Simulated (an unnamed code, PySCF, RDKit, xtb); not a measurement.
# C3H11OPSi: which of the isomers drawn lies lowest?

Which of a sample of isomers of C3H11OPSi is the most stable in the gas at 298.15 K, and what are its properties? The sample is small against all isomers, and the most stable one of this formula need not be in it.

Plan: many cheap relaxations first (GFN2-xTB), then density-functional screening, relaxation at PBE-D3(BJ)/def2-SVP, vibrations (at GFN2-xTB) and a final energy. The numbers are computed, not measured.

**1. Candidates**

Isomers were taken from a list of plausible structures; this is a sample, not all of them. That gives 6 candidates.

| label | SMILES | spin |
| --- | --- | --- |
| c002 | CC(C)O[SiH2]P | singlet |
| c445 | CCCO[SiH2]P | singlet |
| c467 | COCC[P@H][SiH3] | singlet |
| c540 | CCO[Si@H](C)P | singlet |
| c652 | CO[C@H](C)[SiH2]P | singlet |
| c778 | CC[P@H](=O)C[SiH3] | singlet |

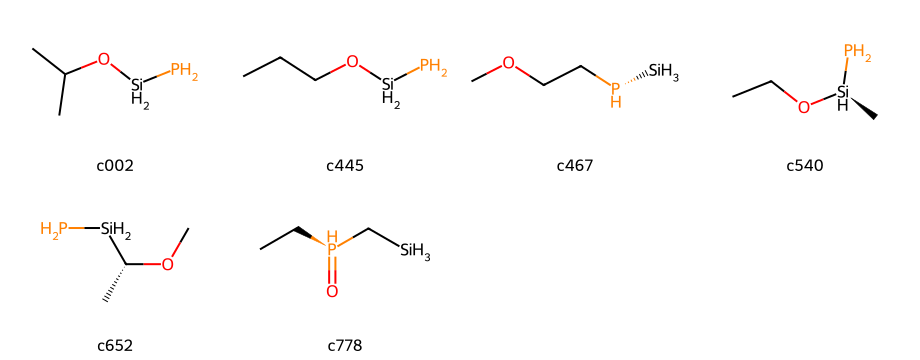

Structural formulas of the candidates.

Candidates are built by distance geometry, with a force field where one applies, in up to four conformers (letters a to d).

**2. Search with GFN2-xTB**

All 22 starts are relaxed the same way. One of them, c445d (taken from a list of plausible isomers, embedded by distance geometry and MMFF94), in full:

start.xyz reads:

```xyz
17
c445d
C      1.907123     0.171626    -1.471785
C      1.343455     0.605059    -0.185648
C     -0.135293     0.144709     0.038243
O     -0.961089     0.749195    -1.047577
P     -3.416932     1.416048    -2.789080
Si    -2.570850     0.389544    -1.043507
H      1.919806    -0.942080    -1.585775
H      1.352465     0.588467    -2.335602
H      2.954335     0.449773    -1.538836
H      1.361400     1.713684    -0.137980
H      1.867680     0.225048     0.630557
H     -0.507017     0.447662     1.008638
H     -0.222580    -0.928091    -0.039894
H     -3.197543     0.937731     0.196500
H     -2.760448    -1.045731    -1.173595
H     -4.785048     1.340373    -2.456573
H     -3.266573     2.762494    -2.396698
```

Launch:

```bash
xtb start.xyz --gfn 2 --opt
```

Log, cut to the lines that bear on the results:

```text
* xtb version 6.7.1
[...]
          :  # basis functions                  47          :
[...]
          :  # electrons                        38          :
[...]
          :  Hamiltonian                  GFN2-xTB          :
[...]
          :  net charge                          0          :
          :  unpaired electrons                  0          :
[...]
   *** convergence criteria satisfied after 13 iterations ***
[...]
   *** GEOMETRY OPTIMIZATION CONVERGED AFTER 16 ITERATIONS ***
[...]
   *** convergence criteria satisfied after 3 iterations ***
[...]
         ::                     SUMMARY                     ::
         :::::::::::::::::::::::::::::::::::::::::::::::::::::
         :: total energy             -20.395216816830 Eh    ::
         :: gradient norm              0.000692861839 Eh/a0 ::
         :: HOMO-LUMO gap              4.795445620958 eV    ::
         ::.................................................::
         :: SCC energy               -20.608917032024 Eh    ::
         :: -> isotropic ES            0.033779099282 Eh    ::
         :: -> anisotropic ES          0.002613604006 Eh    ::
         :: -> anisotropic XC          0.001167919574 Eh    ::
         :: -> dispersion             -0.010883511328 Eh    ::
         :: repulsion energy           0.213700215194 Eh    ::
         :: add. restraining           0.000000000000 Eh    ::
         :: total charge               0.000000000000 e     ::
         :::::::::::::::::::::::::::::::::::::::::::::::::::::
[...]
        19        2.0000           -0.3769104             -10.2563 (HOMO)
        20                         -0.2006810              -5.4608 (LUMO)
[...]
          | TOTAL ENERGY              -20.395216816830 Eh   |
          | GRADIENT NORM               0.000692861839 Eh/α |
          | HOMO-LUMO GAP               4.795445620958 eV   |
           -------------------------------------------------
[...]
```

**3. Distinct minima at GFN2-xTB**

22 of the 22 relaxations converged. 22 distinct structures remain:

```csv
label,start,SMILES after,spin,energy (kcal/mol)
c002a,drawn,CC(C)O[SiH2]P,singlet,0.0
c778b,drawn,CC[P@H](=O)C[SiH3],singlet,0.4
c002b,drawn,CC(C)O[SiH2]P,singlet,1.0
c778c,drawn,CC[P@H](=O)C[SiH3],singlet,1.0
c778a,drawn,CC[P@H](=O)C[SiH3],singlet,1.0
c445d,drawn,CCCO[SiH2]P,singlet,1.6
c445c,drawn,CCCO[SiH2]P,singlet,1.7
c778d,drawn,CC[P@H](=O)C[SiH3],singlet,2.0
c445a,drawn,CCCO[SiH2]P,singlet,3.6
c445b,drawn,CCCO[SiH2]P,singlet,3.7
c540d,drawn,CCO[Si@H](C)P,singlet,8.0
c540b,drawn,CCO[Si@H](C)P,singlet,8.7
c540c,drawn,CCO[Si@H](C)P,singlet,9.3
c540a,drawn,CCO[Si@H](C)P,singlet,11.0
c467b,drawn,COCC[P@H][SiH3],singlet,39.2
c467d,drawn,COCC[P@H][SiH3],singlet,41.0
c467a,drawn,COCC[P@H][SiH3],singlet,41.7
c467c,drawn,COCC[P@H][SiH3],singlet,42.4
c652c,drawn,CO[C@H](C)[SiH2]P,singlet,43.4
c652d,drawn,CO[C@H](C)[SiH2]P,singlet,44.7
c652b,drawn,CO[C@H](C)[SiH2]P,singlet,45.2
c652a,drawn,CO[C@H](C)[SiH2]P,singlet,45.4
```

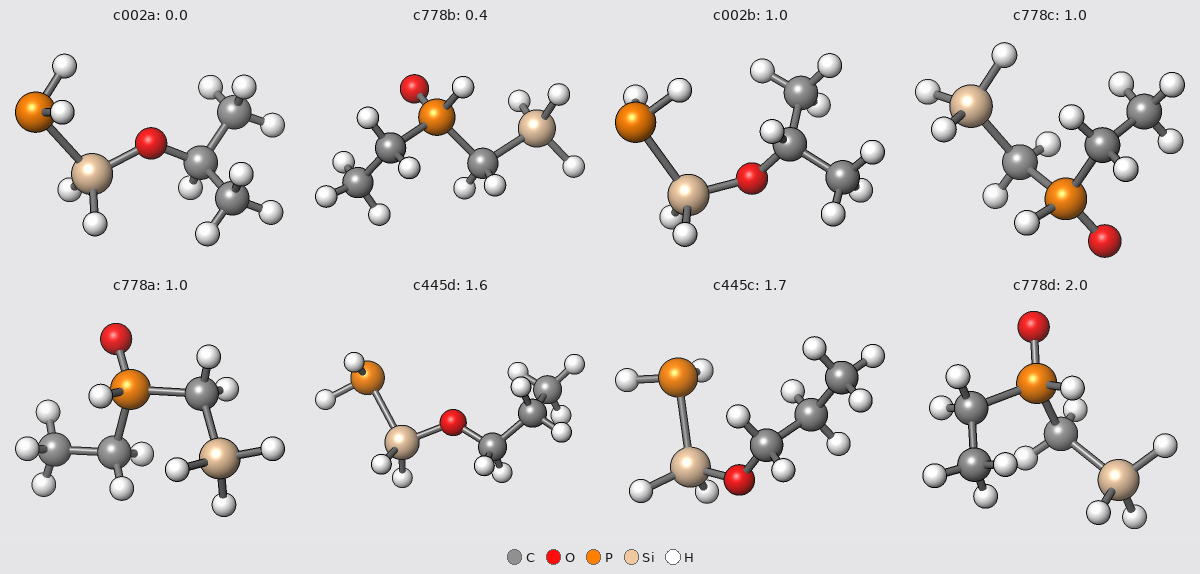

The 8 lowest minima that did not fall apart, with their GFN2-xTB energies in kcal/mol.

**4. Second filter: single points**

A choice of the minima (the low ones first, few conformers of a pattern, up to a cap) and the lowest that fell apart get a single point at r2SCAN-D4/def2-SVP on the tight-binding geometry, and one at HF/STO-3G for comparison. The lowest singlets are also tried as triplets at the same geometry (label ending in t). Within 30 kcal/mol but not screened, among others: c778a, c778d, c445a, c445b, c540c, c540a. The first, c002a:

input.yaml reads:

```yaml
crystal:
  periodic: [false, false, false]
  atoms:
    - {symbol: C, position_ang: [1.588908, 1.133979, -1.820583]}
    - {symbol: C, position_ang: [1.401168, -0.184332, -1.078567]}
    - {symbol: C, position_ang: [2.243007, -0.241436, 0.190241]}
    - {symbol: O, position_ang: [0.032761, -0.305238, -0.755019]}
    - {symbol: P, position_ang: [-2.935959, -0.908506, -0.126853]}
    - {symbol: Si, position_ang: [-0.844087, -1.628433, -0.465726]}
    - {symbol: H, position_ang: [0.963912, 1.151785, -2.709546]}
    - {symbol: H, position_ang: [2.627454, 1.254963, -2.114913]}
    - {symbol: H, position_ang: [1.300727, 1.961772, -1.177760]}
    - {symbol: H, position_ang: [1.680726, -1.019294, -1.735372]}
    - {symbol: H, position_ang: [1.946124, 0.558408, 0.864002]}
    - {symbol: H, position_ang: [3.295787, -0.129332, -0.052995]}
    - {symbol: H, position_ang: [2.094434, -1.193715, 0.692501]}
    - {symbol: H, position_ang: [-0.381836, -2.370971, 0.712185]}
    - {symbol: H, position_ang: [-0.825019, -2.534378, -1.618734]}
    - {symbol: H, position_ang: [-2.794442, 0.267314, -0.837633]}
    - {symbol: H, position_ang: [-2.662493, -0.275783, 1.070348]}
basis:
  gaussian: {orbitals: def2-SVP}
hamiltonian: {xc: {name: r2SCAN}, dispersion: d4}
scf: {lower_state_search: off}
```

Launch:

```bash
dft run input.yaml --threads 4 --pin off --max-ram 7830MiB --events-out events.jsonl --progress --plain --runs-dir runs
```

Log, cut to the lines that bear on the results:

```text
Warning: RAYON_NUM_THREADS=4 ignored (pool sized by the plan → 4); use --threads N
Functional definition: r2SCAN
  name "r2SCAN"
[...]
1658 factors; their error is unknown
[...]
mean field -22490.89633857 eV, -826.5251955653 hartree, gradient 6.5e-6 eV, S^2 0.000000; 0 other end points of the search recorded, 0 dependent functions left out
reference -22490.89635122 eV, -826.5251960302 hartree; 33, 33 occupied and 114, 114 virtual orbitals, 1658 factors
Total energy: -22491.00264488 eV, -826.5291022502 hartree
Checks for a lower state left out: stability, starts, cluster_reference, orbital_swaps, neighbouring_geometries, increment
```

Wall time 1.4 s (4 threads of Arm Neoverse V2, shared host); peak memory 0.2 GiB.

Relative energies in kcal/mol, each column from its lowest structure that stays in one piece:

| label | SMILES | spin | GFN2-xTB | HF/STO-3G | r2SCAN-D4/def2-SVP |
| --- | --- | --- | --- | --- | --- |
| c540d | CCO[Si@H](C)P | singlet | 8.0 | 0.0 | 0.0 |
| c540b | CCO[Si@H](C)P | singlet | 8.7 | 0.8 | 0.0 |
| c002a | CC(C)O[SiH2]P | singlet | 0.0 | 8.0 | 8.0 |
| c002b | CC(C)O[SiH2]P | singlet | 1.0 | 11.2 | 8.5 |
| c445d | CCCO[SiH2]P | singlet | 1.6 | 10.3 | 11.6 |
| c445c | CCCO[SiH2]P | singlet | 1.7 | 12.4 | 12.2 |
| c778c | CC[P@H](=O)C[SiH3] | singlet | 1.0 | 94.3 | 18.7 |
| c778b | CC[P@H](=O)C[SiH3] | singlet | 0.4 | 94.2 | 19.1 |
| c540dt | CCO[Si@H](C)P | triplet | – | – | 130.4 |
| c002at | CC(C)O[SiH2]P | triplet | – | – | 139.4 |

Measured from c540d, GFN2-xTB misplaces c778b by 27 kcal/mol against r2SCAN-D4/def2-SVP, so minima dropped on its energies alone could hide the lowest isomer.

**5. Refinement at PBE-D3(BJ)/def2-SVP**

4 candidates are relaxed at PBE-D3(BJ)/def2-SVP (chosen among the lowest in one piece, one conformer a pattern). The first, c540d:

input.yaml reads:

```yaml
crystal:
  periodic: [false, false, false]
  atoms:
    - {symbol: C, position_ang: [2.063428, -1.599172, 1.272446]}
    - {symbol: C, position_ang: [0.632548, -1.709386, 0.768023]}
    - {symbol: C, position_ang: [-1.800758, 1.625804, 0.887946]}
    - {symbol: O, position_ang: [-0.136946, -0.596238, 1.124344]}
    - {symbol: P, position_ang: [0.060128, 0.588824, -1.794313]}
    - {symbol: Si, position_ang: [-0.123319, 0.874009, 0.437738]}
    - {symbol: H, position_ang: [2.608669, -2.511494, 1.047701]}
    - {symbol: H, position_ang: [2.561444, -0.759235, 0.793909]}
    - {symbol: H, position_ang: [2.064727, -1.437722, 2.347306]}
    - {symbol: H, position_ang: [0.630491, -1.816319, -0.326317]}
    - {symbol: H, position_ang: [0.140538, -2.583735, 1.206589]}
    - {symbol: H, position_ang: [0.986464, 1.682071, 0.975541]}
    - {symbol: H, position_ang: [-2.610625, 1.145746, 0.346813]}
    - {symbol: H, position_ang: [-1.820566, 2.683113, 0.648368]}
    - {symbol: H, position_ang: [-1.998071, 1.518674, 1.948381]}
    - {symbol: H, position_ang: [1.432955, 0.758297, -1.842483]}
    - {symbol: H, position_ang: [-0.169797, 1.910996, -2.115604]}
basis:
  gaussian:
    orbitals: def2-SVP
hamiltonian:
  xc: pbe
  dispersion: d3bj
scf:
  lower_state_search: off
relax:
  f_tol: 0.006
```

Launch:

```bash
dft run input.yaml --threads 4 --pin off --max-ram 7830MiB --events-out events.jsonl --progress --plain --runs-dir runs
```

Log:

```text
Warning: RAYON_NUM_THREADS=4 ignored (pool sized by the plan → 4); use --threads N
The last accepted step is kept in runs//last_step.txt (removed where the run ends without a failure and the disk answers)
Functional definition: PBE
  name "PBE"
  parameter kappa = 0.804
  parameter beta = 0.06672455060314922
  exchange = pbe_x(kappa = kappa, mu = beta*pi^2/3)
  correlation = pbe_c(beta = beta)
these checks for a lower state are left out or cut short: stability, starts, cluster_reference, orbital_swaps, neighbouring_geometries, increment
1658 factors; their error is unknown
mean field evaluation 1: about -22465.3038 eV, gradient 7.9e1 eV
mean field evaluation 2: about -22436.5834 eV, gradient 1.3e2 eV
mean field evaluation 4: about -22480.0807 eV, gradient 9.6e0 eV
mean field evaluation 8: about -22480.2686 eV, gradient 1.9e-1 eV
mean field evaluation 16: about -22480.1914 eV, gradient 1.3e-4 eV
mean field -22480.19135646 eV, -826.1317947291 hartree, gradient 2.3e-6 eV, S^2 0.000000; 0 other end points of the search recorded, 0 dependent functions left out
the calculation of the forces begins
reference -22480.19139844 eV, -826.1317962717 hartree; 33, 33 occupied and 114, 114 virtual orbitals, 1658 factors
relax step   1: F+E_penalty+E_count = -22480.61242953 eV  Δ(F+E_penalty+E_count) = +0.000e0 eV  max|allowed force component| = 1.468e0 eV/Å  Δτ_max = 0.0000 Å  (20 SCF iters, accepted)
these checks for a lower state are left out or cut short: stability, starts, cluster_reference, orbital_swaps, neighbouring_geometries, increment
1658 factors; their error is unknown
mean field -22480.40863469 eV, -826.1397795565 hartree, gradient 1.1e-6 eV, S^2 0.000000; 0 other end points of the search recorded, 0 dependent functions left out
the calculation of the forces begins
reference -22480.40867683 eV, -826.1397811053 hartree; 33, 33 occupied and 114, 114 virtual orbitals, 1658 factors
relax step   2: F+E_penalty+E_count = -22480.82466480 eV  Δ(F+E_penalty+E_count) = -2.122e-1 eV  max|allowed force component| = 8.305e-1 eV/Å  Δτ_max = 0.1104 Å  (20 SCF iters, accepted)
these checks for a lower state are left out or cut short: stability, starts, cluster_reference, orbital_swaps, neighbouring_geometries, increment
1658 factors; their error is unknown
mean field evaluation 32: about -22480.5237 eV, gradient 3.5e-2 eV
mean field -22480.44641778 eV, -826.1411680595 hartree, gradient 1.0e-6 eV, S^2 0.000000; 0 other end points of the search recorded, 0 dependent functions left out
the calculation of the forces begins
reference -22480.44646009 eV, -826.1411696143 hartree; 33, 33 occupied and 114, 114 virtual orbitals, 1658 factors
relax step   3: F+E_penalty+E_count = -22480.85763853 eV  Δ(F+E_penalty+E_count) = -3.297e-2 eV  max|allowed force component| = 3.652e-1 eV/Å  Δτ_max = 0.0869 Å  (19 SCF iters, accepted)
[... from here on, the SCF cycles and remarks between the steps are left out ...]
relax step   4: F+E_penalty+E_count = -22480.85285760 eV  Δ(F+E_penalty+E_count) = +4.781e-3 eV  max|allowed force component| = 2.867e-1 eV/Å  Δτ_max = 0.0659 Å  (19 SCF iters, rejected (line search))
relax step   5: F+E_penalty+E_count = -22480.86418719 eV  Δ(F+E_penalty+E_count) = -6.549e-3 eV  max|allowed force component| = 4.351e-2 eV/Å  Δτ_max = 0.0321 Å  (21 SCF iters, accepted)
relax step   6: F+E_penalty+E_count = -22480.86612531 eV  Δ(F+E_penalty+E_count) = -1.938e-3 eV  max|allowed force component| = 8.498e-2 eV/Å  Δτ_max = 0.0519 Å  (19 SCF iters, accepted)
relax step   7: F+E_penalty+E_count = -22480.86721031 eV  Δ(F+E_penalty+E_count) = -1.085e-3 eV  max|allowed force component| = 6.431e-2 eV/Å  Δτ_max = 0.0473 Å  (21 SCF iters, accepted)
relax step   8: F+E_penalty+E_count = -22480.86779259 eV  Δ(F+E_penalty+E_count) = -5.823e-4 eV  max|allowed force component| = 2.846e-2 eV/Å  Δτ_max = 0.0290 Å  (21 SCF iters, accepted)
relax step   9: F+E_penalty+E_count = -22480.86843625 eV  Δ(F+E_penalty+E_count) = -6.437e-4 eV  max|allowed force component| = 3.946e-2 eV/Å  Δτ_max = 0.0491 Å  (19 SCF iters, accepted)
relax step  10: F+E_penalty+E_count = -22480.86900886 eV  Δ(F+E_penalty+E_count) = -5.726e-4 eV  max|allowed force component| = 1.260e-2 eV/Å  Δτ_max = 0.0439 Å  (20 SCF iters, accepted)
relax step  11: F+E_penalty+E_count = -22480.86907266 eV  Δ(F+E_penalty+E_count) = -6.380e-5 eV  max|allowed force component| = 4.699e-2 eV/Å  Δτ_max = 0.0652 Å  (19 SCF iters, accepted)
relax step  12: F+E_penalty+E_count = -22480.86919622 eV  Δ(F+E_penalty+E_count) = -1.236e-4 eV  max|allowed force component| = 2.997e-2 eV/Å  Δτ_max = 0.0228 Å  (21 SCF iters, accepted)
relax step  13: F+E_penalty+E_count = -22480.86925847 eV  Δ(F+E_penalty+E_count) = -6.224e-5 eV  max|allowed force component| = 8.513e-3 eV/Å  Δτ_max = 0.0167 Å  (22 SCF iters, accepted)
relax step  14: F+E_penalty+E_count = -22480.86932471 eV  Δ(F+E_penalty+E_count) = -6.625e-5 eV  max|allowed force component| = 8.405e-3 eV/Å  Δτ_max = 0.0154 Å  (22 SCF iters, accepted)
relax step  15: F+E_penalty+E_count = -22480.86939552 eV  Δ(F+E_penalty+E_count) = -7.081e-5 eV  max|allowed force component| = 7.819e-3 eV/Å  Δτ_max = 0.0231 Å  (21 SCF iters, accepted)
relax step  16: F+E_penalty+E_count = -22480.86941476 eV  Δ(F+E_penalty+E_count) = -1.923e-5 eV  max|allowed force component| = 5.837e-3 eV/Å  Δτ_max = 0.0122 Å  (21 SCF iters, accepted)
relax step  17: F+E_penalty+E_count = -22480.86942364 eV  Δ(F+E_penalty+E_count) = -8.878e-6 eV  max|allowed force component| = 7.883e-3 eV/Å  Δτ_max = 0.0115 Å  (21 SCF iters, accepted)
these checks for a lower state are left out or cut short: stability, starts, cluster_reference, orbital_swaps, neighbouring_geometries, increment
1658 factors; their error is unknown
mean field -22480.45159907 eV, -826.1413584683 hartree, gradient 2.0e-6 eV, S^2 0.000000; 0 other end points of the search recorded, 0 dependent functions left out
the calculation of the forces begins
reference -22480.45164083 eV, -826.1413600031 hartree; 33, 33 occupied and 114, 114 virtual orbitals, 1658 factors
relax step  18: F+E_penalty+E_count = -22480.86943371 eV  Δ(F+E_penalty+E_count) = -1.007e-5 eV  max|allowed force component| = 3.417e-3 eV/Å  Δτ_max = 0.0049 Å  (13 SCF iters, accepted)
Total energy: -22480.86947548 eV, -826.1567151431 hartree
Atom 0 at     2.073619    -1.560785     1.210263 Å, force    -0.000606     0.001848     0.000027 eV/Å
Atom 1 at     0.625027    -1.756638     0.778640 Å, force     0.002836    -0.000647    -0.001847 eV/Å
Atom 2 at    -1.839185     1.657599     0.866039 Å, force    -0.000050    -0.000101     0.001272 eV/Å
Atom 3 at    -0.219292    -0.678320     1.154192 Å, force    -0.001806    -0.001045     0.002278 eV/Å
Atom 4 at     0.019278     0.632370    -1.810851 Å, force    -0.002065    -0.003417     0.001427 eV/Å
Atom 5 at    -0.192817     0.857330     0.460476 Å, force     0.000563    -0.000013    -0.001945 eV/Å
Atom 6 at     2.680492    -2.455464     0.962328 Å, force    -0.000339     0.000410     0.000056 eV/Å
Atom 7 at     2.534769    -0.688383     0.701395 Å, force    -0.001214    -0.002302     0.001449 eV/Å
Atom 8 at     2.135483    -1.388789     2.303709 Å, force    -0.000251    -0.000367    -0.002326 eV/Å
Atom 9 at     0.574378    -1.922876    -0.325780 Å, force    -0.000491     0.000158     0.002089 eV/Å
Atom 10 at     0.206812    -2.670950     1.252885 Å, force     0.001185     0.001803    -0.000722 eV/Å
Atom 11 at     0.934142     1.684895     1.031695 Å, force    -0.000298    -0.000196    -0.000291 eV/Å
Atom 12 at    -2.674200     1.102755     0.393926 Å, force    -0.000097     0.000177    -0.000506 eV/Å
Atom 13 at    -1.865286     2.707819     0.511261 Å, force     0.000458     0.000262    -0.000012 eV/Å
Atom 14 at    -1.999360     1.659162     1.963510 Å, force    -0.000289     0.000117    -0.000518 eV/Å
Atom 15 at     1.456773     0.529316    -1.756565 Å, force     0.002398     0.000043    -0.000196 eV/Å
Atom 16 at     0.070677     2.065190    -1.970736 Å, force     0.000067     0.003268    -0.000234 eV/Å
Dipole moment:     0.130534     0.047881     0.069963 e Å
Checks for a lower state left out: stability, starts, cluster_reference, orbital_swaps, neighbouring_geometries, increment
```

Wall time 22 s (4 threads of Arm Neoverse V2, shared host); peak memory 0.2 GiB.

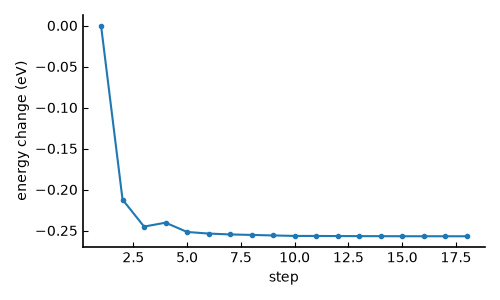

Energy along the run, all evaluated steps.

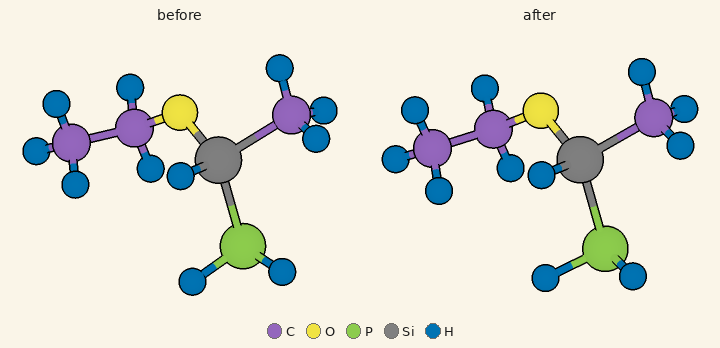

Before and after, at one scale.

After the run. Bond lengths: C1–C2 1.524 Å, C2–O4 1.420 Å, C3–Si6 1.875 Å, O4–Si6 1.685 Å, P5–Si6 2.292 Å, C1–H7 1.109 Å, C1–H8 1.110 Å, C1–H9 1.109 Å, C2–H10 1.118 Å, C2–H11 1.112 Å, Si6–H12 1.510 Å, C3–H13 1.108 Å, C3–H14 1.109 Å, C3–H15 1.109 Å, P5–H16 1.442 Å, P5–H17 1.443 Å. Some angles: C1–C2–O4 113.1°, C2–O4–Si6 125.0°, C3–Si6–O4 106.6°, C3–Si6–P5 109.7°, O4–Si6–P5 108.7°, C1–C2–H10 110.0°, C1–C2–H11 110.0°, O4–C2–H10 110.3°, O4–C2–H11 106.7°, C2–C1–H7 110.7°.

(Continued in part 2 of 3.)
